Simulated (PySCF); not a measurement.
**Spin–spin coupling calculation of C4H9BO**

The run: spin–spin coupling calculation of C4H9BO, SMILES COBC1CC1. Method and program: PBE0/6-31G indirect spin-spin coupling, non-relativistic, gas phase (PySCF 2.14.0).

The geometry comes from this level: GFN2-xTB.

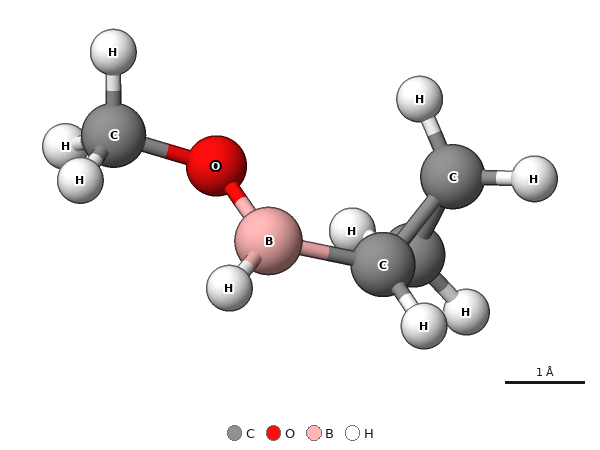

The structure (ball-and-stick view, seen at a tilt). Bond lengths as drawn: B–C 1.56 Å, B–H 1.19 Å, B–O 1.33 Å, C–C 1.48 to 1.51 Å, C–H 1.08 to 1.09 Å and C–O 1.40 Å.

Key numbers:

| quantity | value |
| --- | --- |
| outcome | converged |
| total energy | −257.533890 hartree |
| HOMO | −7.63 eV |
| LUMO | 0.62 eV |
| dipole moment | 1.28 D |
| hardware | 1 CPU thread, shared host |
| wall time | 7 s |
| peak memory | 0.45 GiB |

Notes:

Settings chosen away from the usual ones: PBE0/6-31G.

Input file:
```
{"job": {"kind": "j", "xc": "PBE0", "basis": "6-31G"}, "charge": 0, "multiplicity": 1}
C      2.555868     0.196939     0.125125
O      1.161599     0.077477     0.049825
B      0.455376     0.121575    -1.080020
C     -1.096628    -0.030004    -0.970553
C     -1.702496    -0.931464     0.085535
C     -1.836633     0.540213     0.221955
H      2.962780    -0.707751     0.584278
H      3.006451     0.335285    -0.862123
H      2.803441     1.053635     0.757521
H      0.984816     0.270353    -2.130234
H     -1.655089     0.005610    -1.899866
H     -1.021835    -1.442335     0.748716
H     -2.573657    -1.510153    -0.184366
H     -2.801512     0.993711     0.048749
H     -1.246896     1.034899     0.977888
```

The first line tells a small driver script what to run in PySCF; the rest is the geometry in Å.

Launched with:
```bash
OMP_NUM_THREADS=1 python <driver script> task.json out
```

Log:
```
coarse grid: 12096 points
cycle   1  E = -257.5137285214  dE =  8.105e-01  |g| = 5.586e-01  |ddm| = 3.429e+00
cycle   2  E = -257.4328833993  dE =  8.085e-02  |g| = 8.633e-01  |ddm| = 1.374e+00
cycle   3  E = -257.5814964401  dE = -1.486e-01  |g| = 8.961e-02  |ddm| = 8.571e-01
cycle   4  E = -257.5832620718  dE = -1.766e-03  |g| = 2.840e-02  |ddm| = 1.180e-01
cycle   5  E = -257.5834640490  dE = -2.020e-04  |g| = 4.663e-03  |ddm| = 3.333e-02
cycle   6  E = -257.5834704425  dE = -6.393e-06  |g| = 9.277e-04  |ddm| = 6.095e-03
final grid: 115600 points
cycle   7  E = -257.5338682312  dE = -1.450e-05  |g| = 9.512e-03  |ddm| = 2.259e-02
cycle   8  E = -257.5338510763  dE =  1.715e-05  |g| = 1.347e-02  |ddm| = 1.985e-02
cycle   9  E = -257.5338893231  dE = -3.825e-05  |g| = 1.570e-03  |ddm| = 1.155e-02
cycle  10  E = -257.5338898822  dE = -5.591e-07  |g| = 1.512e-04  |ddm| = 1.635e-03
cycle  11  E = -257.5338898876  dE = -5.358e-09  |g| = 4.252e-05  |ddm| = 2.068e-04
cycle  12  E = -257.5338898881  dE = -5.309e-10  |g| = 9.883e-06  |ddm| = 6.350e-05
```

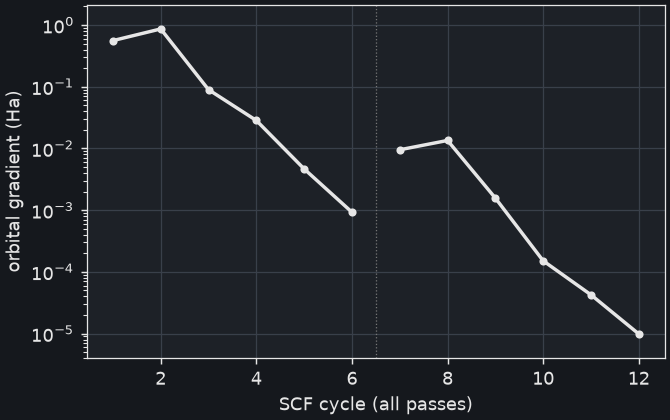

Convergence of the self-consistent field: orbital gradient against the SCF cycle. The dotted line marks the change from a coarse to the final integration grid. The first 6 cycles use a coarse grid, the final grid takes over at cycle 7, and the field converges after 12 cycles in all.

```
converged SCF energy = -257.5338898881

Indirect spin-spin couplings (Hz)
  i      j    bonds     total        FC       PSO       DSO        SD
  0 C    1 O    1     11.021    12.255    -1.110    -0.124         -
  0 C    2 B    2     -1.251    -0.867    -0.277    -0.122     0.015
  0 C    3 C    3      6.138     6.225    -0.014    -0.073         -
  0 C    4 C    4     -0.326    -0.292     0.021    -0.055         -
  0 C    5 C    4     -0.327    -0.293     0.021    -0.055         -
  0 C    6 H    1    153.186   151.989     0.418     0.780         -
  0 C    7 H    1    149.264   148.020     0.444     0.800         -
  0 C    8 H    1    153.179   151.981     0.418     0.779         -
  0 C    9 H    3      7.398     7.485    -0.042    -0.045         -
  0 C   10 H    4      0.427     0.638     0.116    -0.326         -
  0 C   12 H    5     -0.203    -0.024     0.105    -0.284         -
  0 C   13 H    5     -0.202    -0.023     0.105    -0.284         -
  1 O    2 B    1    -15.583   -20.875     5.699    -0.152    -0.254
  1 O    3 C    2     -9.947   -10.330     0.401    -0.018         -
  1 O    4 C    3     -1.063    -1.058     0.008    -0.013         -
  1 O    5 C    3     -1.045    -1.039     0.008    -0.013         -
  1 O    6 H    2     -4.837    -4.293    -0.643     0.099         -
  1 O    7 H    2     -0.500    -0.196    -0.440     0.136         -
  1 O    8 H    2     -4.865    -4.321    -0.643     0.100         -
  1 O    9 H    2      2.312     0.975     1.230     0.108         -
  1 O   10 H    3     -5.506    -5.867     0.152     0.209         -
  1 O   11 H    4      0.161     0.220     0.119    -0.178         -
  1 O   14 H    4      0.161     0.219     0.119    -0.178         -
  2 B    3 C    1     85.327    86.272    -1.466     0.299     0.223
  2 B    4 C    2     -2.233    -2.094    -0.102    -0.002    -0.034
  2 B    5 C    2     -2.226    -2.087    -0.102    -0.002    -0.035
  2 B    6 H    3      3.392     3.970     0.042    -0.621     0.001
  2 B    7 H    3      4.421     4.722    -0.315     0.045    -0.032
  2 B    8 H    3      3.426     4.004     0.043    -0.623     0.002
  2 B    9 H    1    151.530   151.180    -1.099     1.173     0.276
  2 B   10 H    2     -0.138     0.274    -0.294    -0.149     0.031
  2 B   11 H    3      4.359     4.407    -0.125     0.082    -0.004
  2 B   12 H    3      2.751     3.017     0.202    -0.444    -0.024
  2 B   13 H    3      2.750     3.015     0.202    -0.443    -0.024
  2 B   14 H    3      4.364     4.409    -0.125     0.084    -0.004
  3 C    4 C    1     14.946    15.165    -0.431     0.213         -
  3 C    5 C    1     14.927    15.145    -0.430     0.213         -
  3 C    6 H    4     -0.847    -0.674     0.065    -0.239         -
  3 C    7 H    4     -0.526    -0.403     0.063    -0.186         -
  3 C    8 H    4     -0.844    -0.670     0.065    -0.239         -
  3 C    9 H    2     13.809    14.054    -0.226    -0.019         -
  3 C   10 H    1    158.194   156.084     1.064     1.046         -
  3 C   11 H    2     -2.508    -2.530     0.253    -0.232         -
  3 C   12 H    2     -3.382    -3.302     0.195    -0.275         -
  3 C   13 H    2     -3.387    -3.307     0.196    -0.275         -
  3 C   14 H    2     -2.504    -2.526     0.253    -0.231         -
  4 C    5 C    1     22.685    23.720    -1.228     0.193         -
  4 C    6 H    5      0.319     0.396     0.029    -0.106         -
  4 C    8 H    5      0.205     0.326     0.078    -0.199         -
  4 C    9 H    3      0.636     0.834     0.093    -0.291         -
  4 C   10 H    2     -3.461    -3.449     0.233    -0.245         -
  4 C   11 H    1    171.404   169.727     0.745     0.932         -
  4 C   12 H    1    169.528   167.801     0.841     0.886         -
  4 C   13 H    2     -3.785    -3.516     0.086    -0.355         -
  4 C   14 H    2     -3.710    -3.490     0.091    -0.311         -
  5 C    6 H    5      0.210     0.331     0.079    -0.200         -
  5 C    8 H    5      0.322     0.399     0.029    -0.106         -
  5 C    9 H    3      0.620     0.818     0.093    -0.290         -
  5 C   10 H    2     -3.486    -3.475     0.233    -0.245         -
  5 C   11 H    2     -3.709    -3.488     0.091    -0.311         -
  5 C   12 H    2     -3.794    -3.526     0.086    -0.354         -
  5 C   13 H    1    169.586   167.860     0.840     0.886         -
  5 C   14 H    1    171.264   169.586     0.746     0.932         -
  6 H    7 H    2    -17.346   -15.833     0.965    -2.478         -
  6 H    8 H    2    -18.925   -17.493     1.058    -2.490         -
  6 H    9 H    4     -1.717    -0.841     0.340    -1.216         -
  6 H   10 H    5     -0.813    -0.062     0.406    -1.157         -
  6 H   12 H    6     -0.343     0.149     0.269    -0.761         -
  6 H   13 H    6     -0.611     0.042     0.392    -1.044         -
  6 H   14 H    6     -0.426    -0.039     0.137    -0.524         -
  7 H    8 H    2    -17.369   -15.859     0.964    -2.474         -
  7 H    9 H    4      0.310    -0.488    -0.673     1.471         -
  7 H   10 H    5     -0.596    -0.114     0.282    -0.764         -
  7 H   11 H    6     -0.522    -0.005     0.243    -0.760         -
  7 H   12 H    6     -0.589     0.016     0.373    -0.978         -
  7 H   13 H    6     -0.589     0.015     0.372    -0.977         -
  7 H   14 H    6     -0.518    -0.005     0.241    -0.754         -
  8 H    9 H    4     -1.719    -0.839     0.342    -1.221         -
  8 H   10 H    5     -0.817    -0.064     0.407    -1.160         -
  8 H   11 H    6     -0.422    -0.038     0.134    -0.518         -
  8 H   12 H    6     -0.612     0.040     0.392    -1.043         -
  8 H   13 H    6     -0.342     0.150     0.270    -0.762         -
  9 H   10 H    3      2.842     2.860    -0.055     0.037         -
  9 H   11 H    4     -0.646     0.029     0.378    -1.053         -
  9 H   12 H    4     -0.646     0.046     0.496    -1.189         -
  9 H   13 H    4     -0.646     0.046     0.495    -1.187         -
  9 H   14 H    4     -0.639     0.032     0.376    -1.048         -
 10 H   11 H    3      4.383     6.016     1.036    -2.669         -
 10 H   12 H    3      9.379     9.476     0.033    -0.130         -
 10 H   13 H    3      9.399     9.497     0.034    -0.133         -
 10 H   14 H    3      4.385     6.018     1.035    -2.669         -
 11 H   12 H    2    -11.167    -9.563     1.197    -2.801         -
 11 H   13 H    3      4.102     5.869     0.986    -2.753         -
 11 H   14 H    3      8.840     8.994     0.022    -0.177         -
 12 H   13 H    3      8.492     8.832     0.124    -0.464         -
 12 H   14 H    3      4.112     5.880     0.987    -2.755         -
 13 H   14 H    2    -11.196    -9.595     1.197    -2.799         -
```

Hardware: one thread of Arm Neoverse V1. The machine was shared with other jobs.
